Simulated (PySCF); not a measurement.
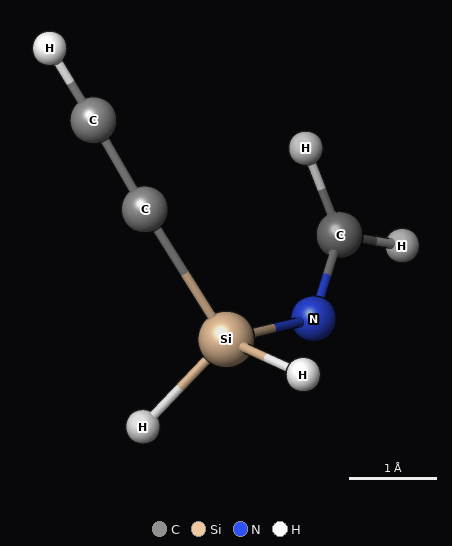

*The starting structure (ball-and-stick view, seen at a tilt).*

Bond lengths as drawn: C–C 1.24 Å, C–H 1.01 to 1.09 Å, C–N 1.27 Å, C–Si 1.87 Å, H–Si 1.46 to 1.47 Å and N–Si 1.68 Å.

# Run report: C3H5NSi, geometry relaxation

System: C3H5NSi.
Method: PBE0-D3(BJ)/def2-SVP geometry optimisation, gas phase (PySCF 2.14.0).

### Input file
```
{"job": {"xc": "PBE0", "basis": "def2-SVP", "d3": "d3bj", "grid": 1, "shake": 0.01, "kind": "geom"}, "charge": 0, "multiplicity": 1}
C      2.405500    -0.933440    -0.102230
C      1.526250    -0.064940    -0.121320
Si     0.122180     1.168230    -0.140760
N     -1.410320     0.515150     0.055330
C     -1.894430    -0.644850     0.206780
H      3.142960    -1.629760    -0.100190
H      0.298280     2.067370     1.012250
H      0.110750     1.828580    -1.444880
H     -1.282630    -1.540610     0.284880
H     -2.968110    -0.786640     0.329100
```

The first line tells a small driver script what to run in PySCF; the rest is the geometry in Å.

Machine: 1 CPU thread, shared host.

Launched with:
```bash
OMP_NUM_THREADS=1 python <driver script> task.json out
```

### The program's output
```
step   0  E = -460.93784851  max force = 0.066704
step   1  E = -460.94573070  max force = 0.006989
step   2  E = -460.94607684  max force = 0.006547
step   3  E = -460.94631137  max force = 0.003704
step   4  E = -460.94639968  max force = 0.002654
step   5  E = -460.94643794  max force = 0.000746
step   6  E = -460.94644311  max force = 0.000215
optimisation converged
```

### Trajectory as extended XYZ (Å, eV, eV/Å), 7 frames, from step=0 to step=6
```
10
Properties=species:S:1:pos:R:3:forces:R:3 step=0 energy=-12542.75773
C     2.4055   -0.9334   -0.1022   -3.4301   3.3460  -0.0710
C     1.5263   -0.0649   -0.1213    0.9605  -1.0722   0.0170
Si    0.1222    1.1682   -0.1408    1.6198  -0.1955   0.1458
N    -1.4103    0.5151    0.0553   -1.9480  -1.1810   0.1206
C    -1.8944   -0.6449    0.2068    0.5052   1.1730   0.1280
H     3.1430   -1.6298   -0.1002    2.1378  -2.0420   0.0302
H     0.2983    2.0674    1.0123    0.1682   0.3343   0.1049
H     0.1108    1.8286   -1.4449    0.1241   0.3672  -0.3839
H    -1.2826   -1.5406    0.2849    0.4010  -0.6611  -0.0589
H    -2.9681   -0.7866    0.3291   -0.5387  -0.0687  -0.0327
10
Properties=species:S:1:pos:R:3:forces:R:3 step=1 energy=-12542.97221
C     2.2873   -0.9576   -0.0958    0.1562  -0.0035  -0.0208
C     1.4629   -0.0596   -0.1118   -0.0975   0.0097  -0.0098
Si    0.1195    1.2169   -0.1371    0.3328  -0.3594   0.0757
N    -1.4596    0.5259    0.0628   -0.2065   0.3092  -0.0969
C    -1.8373   -0.6623    0.2123    0.0268  -0.1744   0.1885
H     3.0547   -1.7200   -0.0921   -0.1986   0.1203   0.0161
H     0.3433    2.1575    0.9896   -0.0044   0.0849  -0.0067
H     0.1500    1.9052   -1.4501   -0.0078   0.0921  -0.0426
H    -1.1578   -1.5381    0.2742    0.0581  -0.0220  -0.0694
H    -2.9125   -0.8891    0.3269   -0.0590  -0.0569  -0.0341
10
Properties=species:S:1:pos:R:3:forces:R:3 step=2 energy=-12542.98163
C     2.2627   -0.9638   -0.0908    0.0724   0.0137  -0.0086
C     1.4456   -0.0610   -0.1095   -0.0711  -0.0037  -0.0068
Si    0.1169    1.2178   -0.1347    0.1665  -0.0855   0.0160
N    -1.4703    0.5387    0.0735   -0.3367   0.1714   0.0502
C    -1.8210   -0.6607    0.2263    0.2693  -0.1182  -0.1676
H     3.0104   -1.7384   -0.0800   -0.0391  -0.0031   0.0087
H     0.3490    2.1757    0.9793   -0.0034   0.0256  -0.0191
H     0.1442    1.9114   -1.4500   -0.0051   0.0321   0.0088
H    -1.0991   -1.5059    0.2330   -0.0770  -0.0745   0.0707
H    -2.8880   -0.9350    0.3317    0.0240   0.0422   0.0477
10
Properties=species:S:1:pos:R:3:forces:R:3 step=3 energy=-12542.98801
C     2.2361   -0.9664   -0.0887   -0.0398   0.0520   0.0049
C     1.4263   -0.0582   -0.1104   -0.0010  -0.0289  -0.0002
Si    0.1130    1.2240   -0.1339    0.0317   0.1905  -0.0696
N    -1.4829    0.5498    0.0701   -0.1092  -0.1631   0.0792
C    -1.7847   -0.6669    0.2193   -0.0723   0.0110  -0.0897
H     2.9601   -1.7566   -0.0692    0.1125  -0.1191   0.0006
H     0.3461    2.1945    0.9719   -0.0028  -0.0339  -0.0147
H     0.1418    1.9335   -1.4452    0.0045  -0.0274   0.0456
H    -1.0606   -1.5120    0.2227    0.0433   0.1029   0.0301
H    -2.8448   -0.9631    0.3420    0.0332   0.0160   0.0138
10
Properties=species:S:1:pos:R:3:forces:R:3 step=4 energy=-12542.99042
C     2.2195   -0.9739   -0.0896   -0.0514   0.0444   0.0078
C     1.4133   -0.0615   -0.1125    0.0181  -0.0379   0.0009
Si    0.1052    1.2300   -0.1357   -0.0002   0.1365  -0.0423
N    -1.4953    0.5544    0.0621   -0.0910  -0.0329  -0.0187
C    -1.7729   -0.6677    0.2086    0.0772  -0.0166   0.1145
H     2.9376   -1.7723   -0.0680    0.0616  -0.0523  -0.0031
H     0.3372    2.1945    0.9742    0.0041  -0.0242   0.0042
H     0.1410    1.9477   -1.4404    0.0067  -0.0264   0.0177
H    -1.0126   -1.4786    0.2415   -0.0367  -0.0112  -0.0362
H    -2.8224   -0.9939    0.3387    0.0117   0.0207  -0.0448
10
Properties=species:S:1:pos:R:3:forces:R:3 step=5 energy=-12542.99146
C     2.2174   -0.9736   -0.0895   -0.0109   0.0078   0.0055
C     1.4108   -0.0610   -0.1130    0.0046  -0.0156  -0.0051
Si    0.1017    1.2347   -0.1369    0.0250   0.0111   0.0139
N    -1.4978    0.5538    0.0664   -0.0104   0.0308  -0.0164
C    -1.7677   -0.6691    0.2162    0.0000  -0.0384  -0.0116
H     2.9391   -1.7722   -0.0684   -0.0095   0.0201  -0.0029
H     0.3365    2.1953    0.9744    0.0060  -0.0004   0.0087
H     0.1371    1.9483   -1.4416   -0.0002  -0.0065  -0.0088
H    -1.0089   -1.4803    0.2425    0.0036  -0.0057   0.0007
H    -2.8178   -0.9972    0.3287   -0.0082  -0.0033   0.0160
10
Properties=species:S:1:pos:R:3:forces:R:3 step=6 energy=-12542.99160
C     2.2155   -0.9716   -0.0882    0.0067  -0.0085   0.0042
C     1.4085   -0.0597   -0.1125   -0.0050   0.0021  -0.0039
Si    0.1004    1.2361   -0.1368    0.0073   0.0020   0.0001
N    -1.4991    0.5529    0.0655   -0.0054   0.0022   0.0042
C    -1.7657   -0.6714    0.2147    0.0003  -0.0032  -0.0047
H     2.9381   -1.7689   -0.0669   -0.0040   0.0110  -0.0020
H     0.3361    2.1963    0.9751   -0.0010  -0.0033   0.0021
H     0.1364    1.9476   -1.4428   -0.0005   0.0001  -0.0038
H    -1.0054   -1.4815    0.2336    0.0032  -0.0005   0.0038
H    -2.8144   -1.0011    0.3371   -0.0016  -0.0020  -0.0001
```

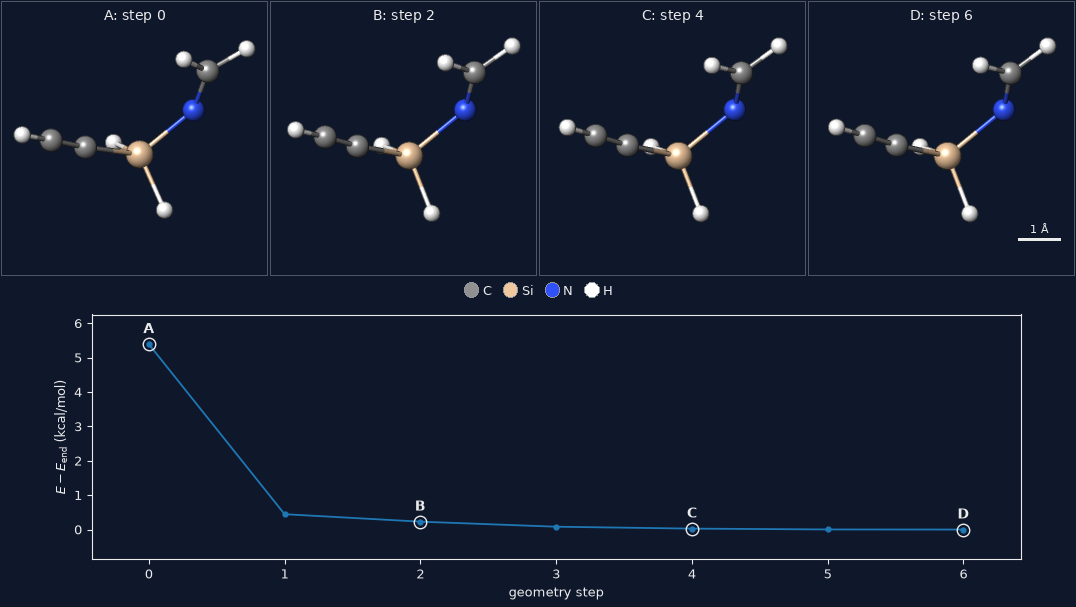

*Frames of the relaxation (ball-and-stick view, seen at a tilt) above the curves, on which the letters mark them (steps are counted from 0).*

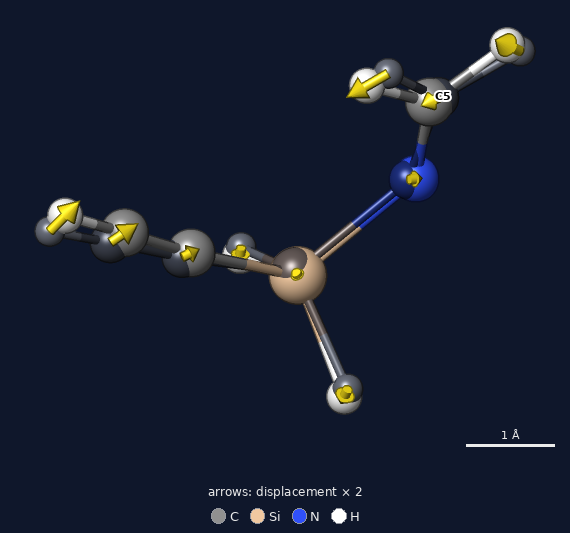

*Start (faint) and end (solid) with the displacements as yellow arrows, magnified 2 times (ball-and-stick view, seen at a tilt). The two geometries are laid on each other by the best rigid fit.*

After 6 geometry steps the energy has fallen by 5.39 kcal/mol. The largest force component goes from 3.4 to 0.011 eV/Å. H9 moves most after the best rigid fit: 0.28 Å. By element the largest moves are H 0.28 Å, C 0.20 Å, N 0.10 Å, Si 0.07 Å. Distances before and after: Si3–N4 1.677 → 1.751 Å, C1–H6 1.014 → 1.076 Å, C2–Si3 1.869 → 1.841 Å, Si3–H8 1.462 → 1.488 Å. Among the angles that change: Si3–N4–C5 136.1° → 125.8°, H7–Si3–H8 115.1° → 110.1°, C2–Si3–N4 115.4° → 111.9°. (Atoms are counted from 1 in the order of the input.)

### Key numbers

```tsv
quantity	value
outcome	converged
total energy	−460.946443 hartree
dipole moment	1.93 D
point group	Cs
wall time	22 s
peak memory	0.4 GiB
```

Hardware: one thread of Arm Neoverse V1. The machine was shared with other jobs.
